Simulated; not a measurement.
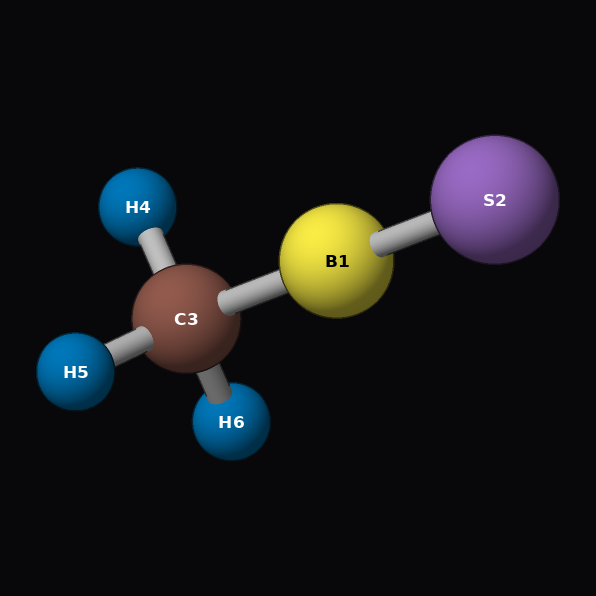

The questions are on Mulliken charges. Computed geometry: PBE0-D4/def2-TZVP optimisation. Properties computed with RKS PBE0-D4/def2-TZVP.

Give the Mulliken charges atom by atom.

```tsv
atom	value (e)
B1	0.03
S2	−0.14
C3	−0.39
H4	0.17
H5	0.17
H6	0.17
```

Mulliken values depend strongly on the basis set and can even reverse the polarity of a bond.

Run time: the PBE0-D4/def2-TZVP vibrational analysis behind this (6 atoms in its input) took 17 s of wall time on 4 threads of Arm Neoverse V2. The host was shared, and the program was a development build.
